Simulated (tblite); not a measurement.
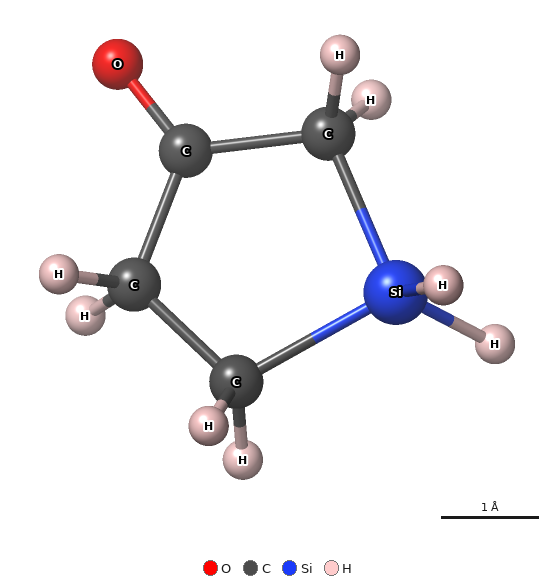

**Figure 1.** The input geometry (ball-and-stick view, seen at a tilt). Bond lengths as drawn: C–C 1.51 to 1.53 Å, C–H 1.09 Å, C–O 1.21 Å, C–Si 1.89 to 1.91 Å and H–Si 1.46 Å.

Saddle-point search of C$_{4}$H$_{8}$OSi

C$_{4}$H$_{8}$OSi, SMILES O=C1CC[SiH2]C1, computed with GFN2-xTB saddle search (eigenvector following) and harmonic vibrations, gas phase (tblite 0.8.0).

Input:
```
{"job": {"xc": "GFN2-xTB", "basis": "xTB", "kind": "saddle"}, "charge": 0, "multiplicity": 1}
O      2.459221     0.555755    -0.661973
C      1.316338     0.326522    -0.353976
C      0.789147    -1.087731    -0.210605
C     -0.677890    -1.168897     0.219416
Si    -1.353200     0.611741     0.331572
C      0.307310     1.422019    -0.086752
H      1.444189    -1.599952     0.498060
H      0.947300    -1.576636    -1.175181
H     -1.245036    -1.768880    -0.490810
H     -0.759397    -1.680234     1.177525
H     -1.828399     0.954491     1.673810
H     -2.382557     0.898528    -0.670287
H      0.705575     2.046365     0.714088
H      0.277396     2.066909    -0.964888
```

The first line tells a small driver script what to run in tblite; the rest is the geometry in Å.

Machine: 1 CPU thread, shared host.

Run as:
```bash
OMP_NUM_THREADS=1 python <driver script> task.json out
```

What the program printed:
```
step      E/eV     max force
  0    -501.24490   0.0326
  1    -501.24583   0.1219
  2    -501.24490   0.0191
  3    -501.24615   0.0464
  4    -501.24509   0.0090
  5    -501.24583   0.0153
  6    -501.24675   0.0092
  7    -501.24833   0.0253
  8    -501.24735   0.0079
  9    -501.24828   0.0114
 10    -501.24932   0.0145
 11    -501.25045   0.0118
 12    -501.25218   0.0187
 13    -501.25406   0.0344
 14    -501.25559   0.0618
 15    -501.25675   0.0843
 16    -501.25899   0.0189
 17    -501.26200   0.0259
 18    -501.26512   0.0558
 19    -501.26265   0.0323
 20    -501.26392   0.0166
 21    -501.26566   0.0149
 22    -501.26806   0.0302
 23    -501.26985   0.0625
 24    -501.26851   0.0209
 25    -501.26921   0.0226
 26    -501.27049   0.0150
 27    -501.27217   0.0241
 28    -501.27348   0.0405
 29    -501.27444   0.0536
 30    -501.27537   0.0464
 31    -501.27694   0.0271
 32    -501.27819   0.0998
 33    -501.27762   0.0101
 34    -501.27826   0.0326
 35    -501.27787   0.0064
 36    -501.27822   0.0061
 37    -501.27845   0.0122
 38    -501.27857   0.0146
 39    -501.27860   0.0087
 40    -501.27860   0.0010
lowest wavenumbers (cm-1): -70.1 85.4 355.1 434.2 461.9 485.6
```

Trajectory as extended XYZ (Å, eV, eV/Å), 8 of the 12 frames kept, from step=0 to step=40:
```
14
Properties=species:S:1:pos:R:3:forces:R:3 step=0 energy=-501.24490
O     2.4592    0.5558   -0.6620   -0.0310  -0.0060   0.0080
C     1.3163    0.3265   -0.3540    0.0290   0.0050   0.0000
C     0.7891   -1.0877   -0.2106    0.0000   0.0060  -0.0090
C    -0.6779   -1.1689    0.2194   -0.0040  -0.0050  -0.0020
Si   -1.3532    0.6117    0.3316   -0.0020   0.0000  -0.0020
C     0.3073    1.4220   -0.0868    0.0080  -0.0100   0.0110
H     1.4442   -1.6000    0.4981    0.0010  -0.0060  -0.0010
H     0.9473   -1.5766   -1.1752   -0.0010   0.0050  -0.0020
H    -1.2450   -1.7689   -0.4908    0.0030   0.0030   0.0080
H    -0.7594   -1.6802    1.1775    0.0020   0.0050   0.0030
H    -1.8284    0.9545    1.6738    0.0000   0.0030  -0.0010
H    -2.3826    0.8985   -0.6703    0.0000  -0.0040  -0.0020
H     0.7056    2.0464    0.7141   -0.0070  -0.0060  -0.0010
H     0.2774    2.0669   -0.9649    0.0020   0.0090  -0.0100
14
Properties=species:S:1:pos:R:3:forces:R:3 step=7 energy=-501.24833
O     2.4202    0.5566   -0.7893   -0.0250  -0.0030   0.0020
C     1.3035    0.3271   -0.3973    0.0130   0.0090  -0.0070
C     0.7878   -1.0870   -0.2152   -0.0010  -0.0010  -0.0010
C    -0.6708   -1.1663    0.2438   -0.0030  -0.0050   0.0040
Si   -1.3605    0.6116    0.3002   -0.0020   0.0010  -0.0020
C     0.3155    1.4207   -0.0560    0.0110   0.0150   0.0020
H     1.4581   -1.5823    0.4917    0.0000   0.0000  -0.0040
H     0.9309   -1.5939   -1.1727   -0.0030   0.0010   0.0010
H    -1.2434   -1.8004   -0.4316    0.0060   0.0030   0.0130
H    -0.7304   -1.6387    1.2237    0.0040   0.0080  -0.0060
H    -1.8928    0.9717    1.6166   -0.0030   0.0000  -0.0100
H    -2.3474    0.8784   -0.7489    0.0070  -0.0030  -0.0020
H     0.7153    1.9575    0.8064   -0.0070  -0.0170  -0.0120
H     0.3138    2.1448   -0.8714    0.0030  -0.0100   0.0220
14
Properties=species:S:1:pos:R:3:forces:R:3 step=10 energy=-501.24932
O     2.4135    0.5572   -0.8075   -0.0140  -0.0020  -0.0030
C     1.3013    0.3274   -0.4035    0.0070   0.0040  -0.0050
C     0.7873   -1.0867   -0.2165    0.0000   0.0000  -0.0010
C    -0.6694   -1.1655    0.2482    0.0000  -0.0010   0.0030
Si   -1.3615    0.6116    0.2949   -0.0010   0.0000  -0.0030
C     0.3168    1.4202   -0.0509    0.0050   0.0060   0.0020
H     1.4605   -1.5804    0.4886    0.0010   0.0000  -0.0030
H     0.9268   -1.5953   -1.1735   -0.0030   0.0000  -0.0010
H    -1.2430   -1.8056   -0.4202    0.0020  -0.0010   0.0080
H    -0.7245   -1.6305    1.2317    0.0040   0.0060   0.0020
H    -1.9036    0.9744    1.6064   -0.0050   0.0010  -0.0070
H    -2.3404    0.8752   -0.7621    0.0050  -0.0020  -0.0050
H     0.7165    1.9426    0.8201   -0.0030  -0.0110  -0.0010
H     0.3197    2.1554   -0.8556    0.0030  -0.0010   0.0130
14
Properties=species:S:1:pos:R:3:forces:R:3 step=18 energy=-501.26512
O     2.3232    0.5684   -1.0149   -0.0540  -0.0070   0.0120
C     1.2719    0.3331   -0.4731    0.0290   0.0180  -0.0180
C     0.7820   -1.0824   -0.2331   -0.0010   0.0030  -0.0020
C    -0.6520   -1.1539    0.3001   -0.0030  -0.0040   0.0040
Si   -1.3711    0.6122    0.2341   -0.0030   0.0020  -0.0040
C     0.3335    1.4124    0.0117    0.0210   0.0210   0.0090
H     1.4893   -1.5589    0.4502    0.0020   0.0010  -0.0020
H     0.8780   -1.6094   -1.1851   -0.0030  -0.0010   0.0000
H    -1.2367   -1.8624   -0.2845    0.0070   0.0030   0.0150
H    -0.6542   -1.5311    1.3226    0.0050   0.0110  -0.0060
H    -2.0275    1.0068    1.4825   -0.0030   0.0000  -0.0150
H    -2.2510    0.8376   -0.9149    0.0120  -0.0040  -0.0010
H     0.7260    1.7630    0.9695   -0.0120  -0.0230  -0.0240
H     0.3885    2.2647   -0.6651    0.0040  -0.0200   0.0320
14
Properties=species:S:1:pos:R:3:forces:R:3 step=21 energy=-501.26566
O     2.3158    0.5691   -1.0277   -0.0090   0.0010  -0.0110
C     1.2696    0.3336   -0.4775   -0.0010   0.0020  -0.0050
C     0.7827   -1.0820   -0.2315   -0.0010  -0.0010  -0.0010
C    -0.6521   -1.1535    0.2994    0.0000  -0.0010   0.0040
Si   -1.3709    0.6126    0.2332   -0.0010   0.0000  -0.0040
C     0.3344    1.4119    0.0134    0.0030   0.0020   0.0050
H     1.4897   -1.5526    0.4565    0.0000   0.0020  -0.0030
H     0.8824   -1.6145   -1.1801   -0.0030   0.0000   0.0010
H    -1.2359   -1.8616   -0.2862    0.0030  -0.0010   0.0100
H    -0.6560   -1.5310    1.3216    0.0040   0.0070   0.0010
H    -2.0284    1.0070    1.4806   -0.0060   0.0020  -0.0090
H    -2.2490    0.8386   -0.9166    0.0070  -0.0020  -0.0080
H     0.7271    1.7550    0.9727   -0.0010  -0.0130   0.0050
H     0.3906    2.2673   -0.6578    0.0040   0.0030   0.0140
14
Properties=species:S:1:pos:R:3:forces:R:3 step=29 energy=-501.27444
O     2.2297    0.5789   -1.1771   -0.0500  -0.0090   0.0170
C     1.2429    0.3389   -0.5270    0.0280   0.0100  -0.0200
C     0.7847   -1.0773   -0.2298    0.0080   0.0020  -0.0030
C    -0.6452   -1.1457    0.3170    0.0010   0.0030   0.0010
Si   -1.3717    0.6154    0.2052    0.0000   0.0010  -0.0030
C     0.3472    1.4041    0.0508    0.0130   0.0040   0.0040
H     1.5030   -1.5085    0.4725   -0.0010   0.0040  -0.0040
H     0.8856   -1.6454   -1.1571    0.0000   0.0010   0.0040
H    -1.2284   -1.8762   -0.2405   -0.0010  -0.0030   0.0030
H    -0.6367   -1.4907    1.3506    0.0020   0.0030   0.0050
H    -2.0826    1.0227    1.4181   -0.0040   0.0010  -0.0060
H    -2.1944    0.8296   -0.9867    0.0050  -0.0010  -0.0050
H     0.7366    1.6398    1.0437   -0.0040  -0.0110  -0.0060
H     0.4294    2.3144   -0.5399    0.0030  -0.0050   0.0140
14
Properties=species:S:1:pos:R:3:forces:R:3 step=32 energy=-501.27819
O     2.1575    0.5890   -1.2793   -0.0810  -0.0160   0.0560
C     1.2215    0.3437   -0.5590    0.0530   0.0250  -0.0390
C     0.7852   -1.0733   -0.2320    0.0050   0.0040  -0.0040
C    -0.6384   -1.1389    0.3339   -0.0040  -0.0030   0.0020
Si   -1.3711    0.6172    0.1821   -0.0020   0.0030  -0.0020
C     0.3580    1.3965    0.0823    0.0280   0.0140   0.0080
H     1.5148   -1.4823    0.4720   -0.0010   0.0020  -0.0020
H     0.8800   -1.6596   -1.1481    0.0000   0.0000   0.0020
H    -1.2222   -1.8904   -0.1947    0.0060   0.0060   0.0060
H    -0.6150   -1.4525    1.3779    0.0000   0.0040  -0.0080
H    -2.1267    1.0369    1.3632    0.0030  -0.0020  -0.0090
H    -2.1447    0.8199   -1.0447    0.0070  -0.0020   0.0070
H     0.7405    1.5522    1.0942   -0.0120  -0.0070  -0.0350
H     0.4606    2.3416   -0.4477   -0.0010  -0.0280   0.0180
14
Properties=species:S:1:pos:R:3:forces:R:3 step=40 energy=-501.27860
O     2.1293    0.5931   -1.3117    0.0000   0.0000  -0.0010
C     1.2134    0.3456   -0.5686    0.0000   0.0000   0.0000
C     0.7857   -1.0720   -0.2323    0.0000   0.0000   0.0000
C    -0.6362   -1.1367    0.3388    0.0000   0.0000   0.0000
Si   -1.3700    0.6180    0.1751    0.0000   0.0000   0.0000
C     0.3620    1.3935    0.0931    0.0000   0.0000   0.0000
H     1.5185   -1.4729    0.4728    0.0000   0.0000   0.0000
H     0.8794   -1.6643   -1.1444    0.0000   0.0000   0.0000
H    -1.2198   -1.8940   -0.1810    0.0000   0.0000   0.0000
H    -0.6087   -1.4406    1.3853    0.0000   0.0000   0.0000
H    -2.1395    1.0417    1.3449    0.0000   0.0000   0.0000
H    -2.1265    0.8173   -1.0623    0.0000   0.0000   0.0000
H     0.7416    1.5243    1.1082    0.0000   0.0000   0.0000
H     0.4707    2.3470   -0.4178    0.0000   0.0000   0.0000
```

Results in brief:

```json
{"quantity": "outcome", "value": "converged"}
{"quantity": "total energy", "value": "−501.2786 eV"}
{"quantity": "point group", "value": "C1"}
{"quantity": "wall time", "value": "6.5 s"}
{"quantity": "peak memory", "value": "0.19 GiB"}
```

Hardware: one thread of Intel Xeon Platinum 8488C. The machine was shared with other jobs.
